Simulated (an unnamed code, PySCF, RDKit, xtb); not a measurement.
# [Si2H3F2]+: a search for the lowest isomer, part 2 of 2

Only the formula [Si2H3F2]+ is given (charge +1). Aim: find the structure of lowest free energy at 400 K, then its properties.

xtb, the unnamed code and PySCF; isolated molecules.

## (11) Free energies and the winner

Energies in kcal/mol from c527a; G adds the thermal terms to the CCSD(T)/def2-TZVP energy.

| label | SMILES | spin | PBE-D3(BJ)/def2-SVP | HF/def2-TZVP | MP2/def2-TZVP | CCSD(T)/def2-TZVP | G | share at equilibrium | T1 |
| --- | --- | --- | --- | --- | --- | --- | --- | --- | --- |
| c527a | F[Si+](F)[SiH3] | singlet | 0.0 | 0.0 | 0.0 | 0.0 | 0.0 | 71.1 % | 0.016 |
| c274 | [F][Si][F][SiH3] ‡ | singlet | -2.7 | -1.9 | 1.2 | 0.0 | 0.7 | 28.9 % | 0.014 |
| c562a | F[Si@@H]1[F+][SiH2]1 | singlet | 9.1 | 16.6 | 14.3 | 14.9 | 18.2 | < 0.1 % | 0.015 |

‡ marks the bonded skeleton alone, with all bonds drawn single: no Lewis structure was assigned that passes a check against the bond lengths.

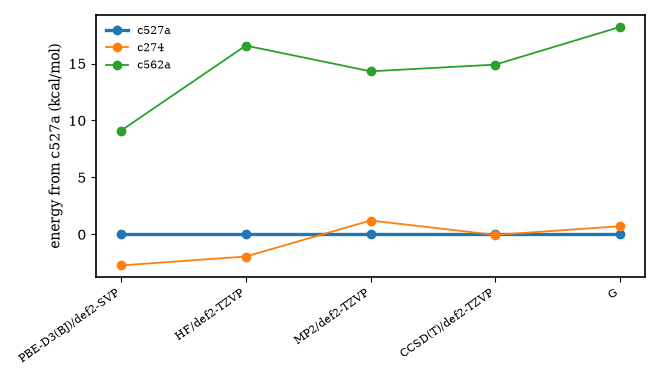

The finalists at each level, measured from c527a.

Lowest found: c527a, `F[Si+](F)[SiH3]`, a singlet of point group C1. Bond lengths: F1–Si3 1.592 Å, F2–Si3 1.592 Å, Si3–Si4 2.396 Å, Si4–H5 1.494 Å, Si4–H6 1.493 Å, Si4–H7 1.497 Å. Angles: F1–Si3–F2 111.6°, F1–Si3–Si4 124.1°, F2–Si3–Si4 124.3°, Si3–Si4–H5 100.9°, Si3–Si4–H6 101.1°, Si3–Si4–H7 99.5°, H5–Si4–H6 117.8°, H5–Si4–H7 116.1°, H6–Si4–H7 116.3°.

```xyz
7

F    -1.6599   -1.7659   -1.4209
F     0.3206   -2.4533    0.1730
Si   -0.4183   -1.2529   -0.5667
Si    0.2273    1.0477   -0.3848
H    -0.1742    1.5611   -1.7288
H     1.6865    0.9136   -0.0969
H    -0.6401    1.4590    0.7642
```

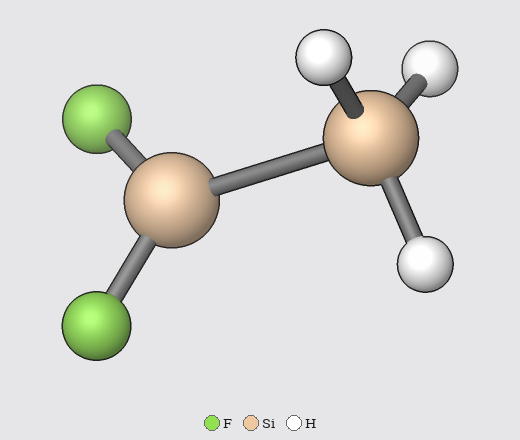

The lowest structure found, seen from a chosen angle (fluorine green, silicon light orange, hydrogen white).

## (12) Density, orbitals and dipole (PBE0/def2-TZVPD)

File input.yaml:

```yaml
crystal:
  periodic: [false, false, false]
  atoms:
    - {symbol: F, position_ang: [-1.659905, -1.765934, -1.420940]}
    - {symbol: F, position_ang: [0.320589, -2.453341, 0.172977]}
    - {symbol: Si, position_ang: [-0.418350, -1.252850, -0.566698]}
    - {symbol: Si, position_ang: [0.227292, 1.047730, -0.384755]}
    - {symbol: H, position_ang: [-0.174176, 1.561130, -1.728771]}
    - {symbol: H, position_ang: [1.686535, 0.913599, -0.096892]}
    - {symbol: H, position_ang: [-0.640074, 1.458981, 0.764209]}
basis:
  gaussian:
    orbitals: def2-TZVPD
total_charge: 1
magnetization:
  spin_polarized: false
hamiltonian:
  xc: {name: PBE0}
output: {forces: true, orbitals: {seedname: orbitals}}
```

On the command line:

```sh
dft run input.yaml --threads 1 --pin off --max-ram 2610MiB --events-out events.jsonl --progress --plain --runs-dir runs
```

Output, shortened:

```text
Warning: RAYON_NUM_THREADS=1 ignored (pool sized by the plan → 1); use --threads N
Functional definition: PBE0
  name "PBE0"
[...]
1139 factors; their error is unknown
[...]
mean field -21223.32574558 eV, -779.9428354633 hartree, gradient 5.2e-5 eV, S^2 0.000000; 0 other end points of the search recorded, 0 dependent functions left out
[...]
reference -21223.32578569 eV, -779.9428369371 hartree; 24, 24 occupied and 169, 169 virtual orbitals, 1139 factors
Total energy: -21223.32578569 eV, -779.9428369371 hartree
Atom 0 at    -1.659905    -1.765934    -1.420940 Å, force     1.431081     0.564057     0.990136 eV/Å
Atom 1 at     0.320589    -2.453341     0.172977 Å, force    -0.867450     1.362281    -0.859873 eV/Å
Atom 2 at    -0.418350    -1.252850    -0.566698 Å, force    -0.555937    -1.887502    -0.124540 eV/Å
Atom 3 at     0.227292     1.047730    -0.384755 Å, force     0.033670     0.175573     0.029731 eV/Å
Atom 4 at    -0.174176     1.561130    -1.728771 Å, force     0.092265    -0.124023     0.287284 eV/Å
Atom 5 at     1.686535     0.913599    -0.096892 Å, force    -0.317669     0.019607    -0.071225 eV/Å
Atom 6 at    -0.640074     1.458981     0.764209 Å, force     0.184041    -0.109993    -0.251512 eV/Å
Dipole moment:     0.226041     0.773260     0.052417 e Å
```

Wall time 18 s (1 thread of AMD EPYC (Zen 3), shared host); peak memory 0.42 GiB.

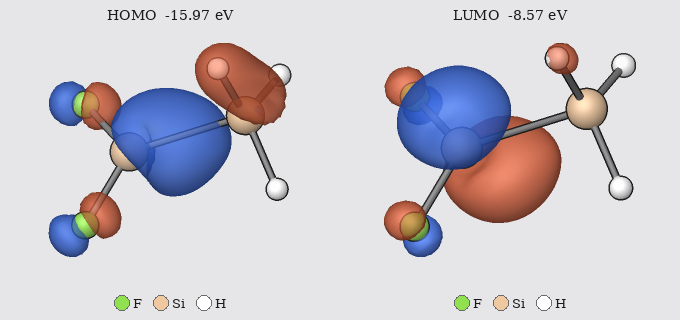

Frontier orbitals of this run, surfaces at ±0.2 Å^-3/2.

## (13) Frequencies after a tight-binding relaxation (GFN2-xTB)

File start.xyz:

```xyz
7
c527a
F     -1.659905    -1.765934    -1.420940
F      0.320589    -2.453341     0.172977
Si    -0.418350    -1.252850    -0.566698
Si     0.227292     1.047730    -0.384755
H     -0.174176     1.561130    -1.728771
H      1.686535     0.913599    -0.096892
H     -0.640074     1.458981     0.764209
```

On the command line:

```sh
xtb start.xyz --gfn 2 --ohess tight --chrg 1
```

Output, shortened:

```text
* xtb version 6.7.1
[...]
          :  # basis functions                  31          :
[...]
          :  # electrons                        24          :
[...]
          :  Hamiltonian                  GFN2-xTB          :
[...]
          :  net charge                          1          :
          :  unpaired electrons                  0          :
[...]
   *** convergence criteria satisfied after 12 iterations ***
[...]
   *** GEOMETRY OPTIMIZATION CONVERGED AFTER 9 ITERATIONS ***
[...]
   *** convergence criteria satisfied after 3 iterations ***
[...]
         ::                     SUMMARY                     ::
         :::::::::::::::::::::::::::::::::::::::::::::::::::::
         :: total energy             -14.108840253739 Eh    ::
         :: gradient norm              0.000128360368 Eh/a0 ::
         :: HOMO-LUMO gap              3.538916147580 eV    ::
         ::.................................................::
         :: SCC energy               -14.172224333433 Eh    ::
         :: -> isotropic ES            0.142019223097 Eh    ::
         :: -> anisotropic ES         -0.005952697930 Eh    ::
         :: -> anisotropic XC         -0.011819791056 Eh    ::
         :: -> dispersion             -0.003050201735 Eh    ::
         :: repulsion energy           0.063384079694 Eh    ::
         :: add. restraining           0.000000000000 Eh    ::
         :: total charge               1.000000000000 e     ::
         :::::::::::::::::::::::::::::::::::::::::::::::::::::
[...]
        12        2.0000           -0.6400711             -17.4172 (HOMO)
        13                         -0.5100185             -13.8783 (LUMO)
[...]
     #   Z          covCN         q      C6AA      α(0)
     1   9 F        0.705    -0.102    10.286     3.787
     2   9 F        0.705    -0.102    10.283     3.787
     3  14 Si       2.321     0.661   170.247    28.222
     4  14 Si       3.663     0.477    97.984    18.972
     5   1 H        0.918     0.022     2.698     2.569
     6   1 H        0.918     0.022     2.699     2.569
     7   1 H        0.917     0.022     2.700     2.570
[...]
          | TOTAL ENERGY              -14.108840253740 Eh   |
          | TOTAL ENTHALPY            -14.072144435723 Eh   |
          | TOTAL FREE ENERGY         -14.112346846725 Eh   |
          | GRADIENT NORM               0.000128464502 Eh/α |
[...]
```

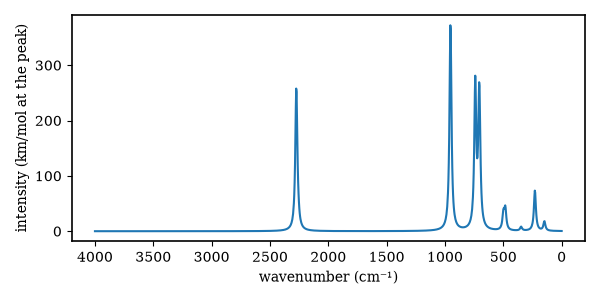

Harmonic infrared spectrum, unscaled, lines broadened by 10 cm⁻¹.

## (14) Electronic excitations (TD-PBE0/def2-SVPD)

An in-house driver calls PySCF's response routines at TD-PBE0/def2-SVPD; it has no typed input.

Output:

```text
coarse grid: 7280 points
cycle   1  E = -779.2930117917  dE =  4.216e-01  |g| = 6.858e-01  |ddm| = 2.784e+00
cycle   2  E = -779.1190046107  dE =  1.740e-01  |g| = 1.250e+00  |ddm| = 1.877e+00
cycle   3  E = -779.3980837592  dE = -2.791e-01  |g| = 7.279e-02  |ddm| = 9.862e-01
cycle   4  E = -779.3992672385  dE = -1.183e-03  |g| = 1.304e-02  |ddm| = 1.594e-01
cycle   5  E = -779.3993211431  dE = -5.390e-05  |g| = 2.321e-03  |ddm| = 2.886e-02
cycle   6  E = -779.3993234592  dE = -2.316e-06  |g| = 4.819e-04  |ddm| = 6.167e-03
final grid: 63176 points
cycle   7  E = -779.4944598786  dE = -7.686e-06  |g| = 1.150e-03  |ddm| = 1.763e-02
cycle   8  E = -779.4944598048  dE =  7.382e-08  |g| = 1.415e-03  |ddm| = 2.721e-03
cycle   9  E = -779.4944601690  dE = -3.642e-07  |g| = 2.616e-04  |ddm| = 1.257e-03
cycle  10  E = -779.4944601817  dE = -1.275e-08  |g| = 3.567e-05  |ddm| = 3.313e-04
cycle  11  E = -779.4944601821  dE = -4.305e-10  |g| = 6.323e-06  |ddm| = 7.941e-05
converged SCF energy = -779.4944601821

Static polarisability (au): isotropic 48.679, principal 41.324 45.033 59.681

Singlet excitations
state   eV       nm        f      main configurations
  1   6.2051    199.8   0.00269   H-1->L 0.99
  2   6.2718    197.7   0.04027   H->L 0.69, H-2->L 0.28
  3   6.4497    192.2   0.03878   H-2->L 0.67, H->L 0.27
  4   7.4070    167.4   0.00988   H-2->L+1 0.86, H->L+1 0.13
  5   7.4136    167.2   0.00672   H-1->L+1 0.97
  6   7.9966    155.0   0.50448   H->L+1 0.74, H-2->L+1 0.11
  7   8.0329    154.3   0.00001   H-3->L 0.99
  8   8.5153    145.6   0.00015   H->L+2 0.58, H-2->L+2 0.26, H-4->L 0.14

Triplet excitations (Tamm-Dancoff, eV): 4.7645 5.8282 6.0274
```

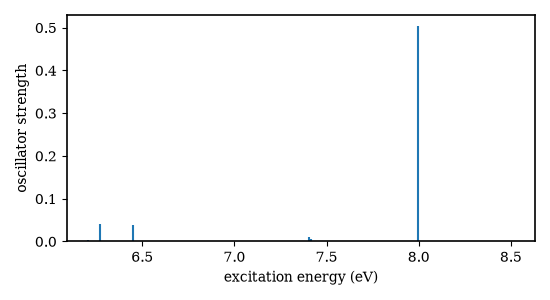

Vertical excitations as sticks.

The roots found:

```csv
excited state,energy (eV),strength
1,6.205,0.0027
2,6.272,0.0403
3,6.450,0.0388
4,7.407,0.0099
5,7.414,0.0067
6,7.997,0.5045
7,8.033,0.0000
8,8.515,0.0001
```

## (15) NMR shieldings (GIAO PBE0/pcSseg-1)

An in-house driver calls PySCF's response routines at GIAO PBE0/pcSseg-1; it has no typed input.

Output:

```text
coarse grid: 7280 points
cycle   1  E = -779.6317107871  dE =  4.451e-01  |g| = 7.511e-01  |ddm| = 2.372e+00
cycle   2  E = -779.4324103921  dE =  1.993e-01  |g| = 1.381e+00  |ddm| = 1.413e+00
cycle   3  E = -779.7454222360  dE = -3.130e-01  |g| = 7.165e-02  |ddm| = 8.067e-01
cycle   4  E = -779.7464009957  dE = -9.788e-04  |g| = 1.507e-02  |ddm| = 9.540e-02
cycle   5  E = -779.7464426297  dE = -4.163e-05  |g| = 1.706e-03  |ddm| = 1.596e-02
cycle   6  E = -779.7464432396  dE = -6.099e-07  |g| = 5.451e-04  |ddm| = 2.447e-03
final grid: 63176 points
cycle   7  E = -779.7794596293  dE = -1.565e-05  |g| = 1.489e-03  |ddm| = 7.414e-03
cycle   8  E = -779.7794597729  dE = -1.436e-07  |g| = 7.855e-04  |ddm| = 2.026e-03
cycle   9  E = -779.7794598605  dE = -8.760e-08  |g| = 2.756e-04  |ddm| = 9.265e-04
cycle  10  E = -779.7794598712  dE = -1.077e-08  |g| = 9.346e-05  |ddm| = 1.905e-04
cycle  11  E = -779.7794598726  dE = -1.367e-09  |g| = 1.460e-05  |ddm| = 7.801e-05
cycle  12  E = -779.7794598727  dE = -4.275e-11  |g| = 1.474e-06  |ddm| = 1.619e-05
converged SCF energy = -779.7794598727

GIAO shielding tensors (ppm)
atom      isotropic    diamagn.    paramagn.     s11        s22        s33       span
  0 F      167.121     466.640    -299.519    -52.988    191.701    362.652    415.640
  1 F      166.873     467.322    -300.450    -53.647    191.536    362.729    416.376
  2 Si     300.204     876.130    -575.925    182.403    275.197    443.012    260.609
  3 Si     426.994     878.091    -451.097    403.645    437.624    439.712     36.067
  4 H       26.088      26.252      -0.164     22.579     24.107     31.577      8.997
  5 H       26.102      26.687      -0.584     22.576     24.121     31.610      9.033
  6 H       25.954      26.742      -0.788     22.640     23.949     31.272      8.632
```

Isotropic shieldings, averaged over atoms that the bond graph makes equivalent (absolute, not shifts):

| atoms | shielding (ppm) |
| --- | --- |
| F1, F2 | 167.0 |
| Si3 | 300.2 |
| Si4 | 427.0 |
| H5, H6, H7 | 26.05 |

## (16) One electron fewer at the same geometry (PBE0/def2-TZVPD)

input.yaml: that of step 12 with these lines changed.

```diff
@@ -1 +1,4 @@
+basis:
+  gaussian:
+    orbitals: def2-TZVPD
 crystal:
@@ -10,10 +13,7 @@
     - {symbol: H, position_ang: [-0.640074, 1.458981, 0.764209]}
-basis:
-  gaussian:
-    orbitals: def2-TZVPD
-total_charge: 1
+total_charge: 2
 magnetization:
-  spin_polarized: false
+  spin_polarized: true
+  initial_magnetization: 1
 hamiltonian:
   xc: {name: PBE0}
-output: {forces: true, orbitals: {seedname: orbitals}}
```

On the command line:

```sh
dft run input.yaml --threads 1 --pin off --max-ram 2610MiB --events-out events.jsonl --progress --plain --runs-dir runs
```

Output:

```text
Warning: RAYON_NUM_THREADS=1 ignored (pool sized by the plan → 1); use --threads N
Functional definition: PBE0
  name "PBE0"
  parameter a = 0.25
  parameter kappa = 0.804
  parameter beta = 0.06672455060314922
  exchange = (1 - a)*pbe_x(kappa = kappa, mu = beta*pi^2/3) + a*exact_x
  correlation = pbe_c(beta = beta)
1139 factors; their error is unknown
mean field evaluation 1: about -21181.4177 eV, gradient 8.9e1 eV
mean field evaluation 2: about -20745.2475 eV, gradient 2.7e2 eV
mean field evaluation 4: about -21195.9133 eV, gradient 3.4e1 eV
mean field evaluation 8: about -21204.6987 eV, gradient 1.5e0 eV
mean field evaluation 16: about -21204.7391 eV, gradient 1.1e-2 eV
mean field evaluation 32: about -21205.0849 eV, gradient 3.3e-3 eV
mean field evaluation 64: about -21205.0725 eV, gradient 5.0e-1 eV
mean field -21205.08493762 eV, -779.2724981346 hartree, gradient 1.6e-6 eV, S^2 0.757793; 5 other end points of the search recorded, 0 dependent functions left out
reference -21205.08497364 eV, -779.2724994585 hartree; 24, 23 occupied and 169, 170 virtual orbitals, 1139 factors
Total energy: -21205.08497364 eV, -779.2724994585 hartree
```

Run time: 3 min. Hardware: 1 thread of AMD EPYC (Zen 3), shared host; peak memory 0.74 GiB.

Difference from the parent: 18.24 eV.

## (17) One electron more at the same geometry (PBE0/def2-TZVPD)

input.yaml: that of step 16 with these lines changed.

```diff
@@ -13,3 +13,4 @@
     - {symbol: H, position_ang: [-0.640074, 1.458981, 0.764209]}
-total_charge: 2
+scf:
+  lower_state_search: "off"
 magnetization:
```

On the command line:

```sh
dft run input.yaml --threads 1 --pin off --max-ram 2610MiB --events-out events.jsonl --progress --plain --runs-dir runs
```

Output, shortened:

```text
Warning: RAYON_NUM_THREADS=1 ignored (pool sized by the plan → 1); use --threads N
Functional definition: PBE0
  name "PBE0"
[...]
1139 factors; their error is unknown
[...]
mean field -21229.92491876 eV, -780.1853506043 hartree, gradient 3.7e-6 eV, S^2 0.763082; 0 other end points of the search recorded, 0 dependent functions left out
reference -21229.92496244 eV, -780.1853522096 hartree; 25, 24 occupied and 168, 169 virtual orbitals, 1139 factors
Total energy: -21229.92496244 eV, -780.1853522096 hartree
Checks for a lower state left out: stability, starts, cluster_reference, orbital_swaps, neighbouring_geometries, increment
```

Run time: 21 s. Hardware: 1 thread of AMD EPYC (Zen 3), shared host; peak memory 0.46 GiB.

Parent less the species with the added electron: 6.60 eV.

## (18) The triplet at the same geometry (PBE0/def2-TZVPD)

input.yaml: that of step 17 with these lines changed.

```diff
@@ -1,4 +1 @@
-basis:
-  gaussian:
-    orbitals: def2-TZVPD
 crystal:
@@ -13,8 +10,6 @@
     - {symbol: H, position_ang: [-0.640074, 1.458981, 0.764209]}
-scf:
-  lower_state_search: "off"
-magnetization:
-  spin_polarized: true
-  initial_magnetization: 1
-hamiltonian:
-  xc: {name: PBE0}
+basis:
+  gaussian: {orbitals: def2-TZVPD}
+total_charge: 1
+magnetization: {spin_polarized: true, initial_magnetization: 2}
+hamiltonian: {xc: pbe0}
```

On the command line:

```sh
dft run input.yaml --threads 1 --pin off --max-ram 2610MiB --events-out events.jsonl --progress --plain --runs-dir runs
```

Output:

```text
Warning: RAYON_NUM_THREADS=1 ignored (pool sized by the plan → 1); use --threads N
Functional definition: PBE0
  name "PBE0"
  parameter a = 0.25
  parameter kappa = 0.804
  parameter beta = 0.06672455060314922
  exchange = (1 - a)*pbe_x(kappa = kappa, mu = beta*pi^2/3) + a*exact_x
  correlation = pbe_c(beta = beta)
1139 factors; their error is unknown
mean field evaluation 1: about -21204.7283 eV, gradient 6.2e1 eV
mean field evaluation 2: about -20992.9111 eV, gradient 2.0e2 eV
mean field evaluation 4: about -21214.3282 eV, gradient 2.4e1 eV
mean field evaluation 8: about -21218.4770 eV, gradient 9.1e-1 eV
mean field evaluation 16: about -21218.5347 eV, gradient 5.1e-3 eV
mean field -21218.53466152 eV, -779.7667663716 hartree, gradient 4.1e-5 eV, S^2 2.005016; 2 other end points of the search recorded, 0 dependent functions left out
reference -21218.53470308 eV, -779.7667678988 hartree; 25, 23 occupied and 168, 170 virtual orbitals, 1139 factors
Total energy: -21218.53470308 eV, -779.7667678988 hartree
```

Wall time 40 s (1 thread of AMD EPYC (Zen 3), shared host); peak memory 0.52 GiB.

It lies 4.79 eV above the singlet.

## (19) Stability of the closed-shell solution (PBE0/def2-SVP)

File input.py:

```python
# F[Si+](F)[SiH3]
from pyscf import gto, dft

system = gto.M(
    atom=[
    ('F', (-1.659905, -1.765934, -1.420940)),
    ('F', (0.320589, -2.453341, 0.172977)),
    ('Si', (-0.418350, -1.252850, -0.566698)),
    ('Si', (0.227292, 1.047730, -0.384755)),
    ('H', (-0.174176, 1.561130, -1.728771)),
    ('H', (1.686535, 0.913599, -0.096892)),
    ('H', (-0.640074, 1.458981, 0.764209)),
],
    max_memory=1860,
    basis='def2-svp',
    charge=1,
    verbose=3,
)

mf = dft.RKS(system, xc='pbe0')
mf = mf.density_fit(auxbasis='def2-universal-jkfit')
mf.grids.level = 3
mf.max_cycle = 100
mf.kernel()
if not mf.converged:
    mf = mf.newton().run(mf.mo_coeff, mf.mo_occ)

etot = mf.e_tot
print('Final energy', etot)
mo_i, mo_e, stable_i, stable_e = mf.stability(internal=True, external=True, return_status=True)
print('stable: internal', stable_i, 'external', stable_e)
```

On the command line:

```sh
OMP_NUM_THREADS=1 python input.py
```

Output:

```text
converged SCF energy = -779.472914537275
Final energy -779.4729145372748
<class 'pyscf.df.df_jk.DFRKS'> wavefunction is stable in the internal stability analysis
<class 'pyscf.df.df_jk.DFRKS'> wavefunction is stable in the real -> complex stability analysis
<class 'pyscf.df.df_jk.DFRKS'> wavefunction is stable in the RHF/RKS -> UHF/UKS stability analysis
stable: internal True external True
```

## (20) Results

The summary covers parts 1 to 2.

```
                                                      quantity                                                                    value
                                        lowest structure found                                             F[Si+](F)[SiH3], singlet, C1
                                                 next finalist                    [F][Si][F][SiH3] ‡, singlet, 0.7 kcal/mol higher in G
                     share at equilibrium, among the finalists                                                                   71.1 %
                                                        funnel  14 starts, 12 minima at GFN2-xTB, 8 screening runs, 4 relaxed, 3 ranked
harmonic wavenumbers, lowest and highest (PBE-D3(BJ)/def2-SVP)                                                          7 and 2250 cm⁻¹
                           rotational constants, same geometry                                            0.2328, 0.08478, 0.06366 cm⁻¹
                                 HOMO energy (PBE0/def2-TZVPD)                                                                -15.97 eV
                                 LUMO energy (PBE0/def2-TZVPD)                                                                 -8.57 eV
                               HOMO–LUMO gap (PBE0/def2-TZVPD)                                                                  7.40 eV
                         lowest excitation (TD-PBE0/def2-SVPD)                                                      6.21 eV (f = 0.003)
           lowest triplet excitation, same level, Tamm-Dancoff                                                                  4.76 eV
                                    vertical ionisation energy                                                                 18.24 eV
                vertical recombination energy (electron added)                                                                  6.60 eV
                                 vertical triplet less singlet                                                                 +4.79 eV
```

**Reading.** The lowest structure found is `F[Si+](F)[SiH3]`. Its margin of 0.7 kcal/mol is inside the likely error of CCSD(T)/def2-TZVP with harmonic terms (about 2 kcal/mol), so the order of the first two is not settled. The thermal terms turn the order: in electronic energy alone `[F][Si][F][SiH3]` ‡ is lowest. With modes this soft, harmonic terms can't settle so small a difference. MP2/def2-TZVP already puts its bonding pattern lowest among the structures in one piece; PBE-D3(BJ)/def2-SVP and HF/def2-TZVP favour the singlet [F][Si][F][SiH3] ‡. The search is not exhaustive (a finite list of starts, one conformer a finalist), so a lower isomer can't be ruled out. Patterns outside the rules of the enumeration were met only by chance.

‡ marks the bonded skeleton alone, with all bonds drawn single: no Lewis structure was assigned that passes a check against the bond lengths.
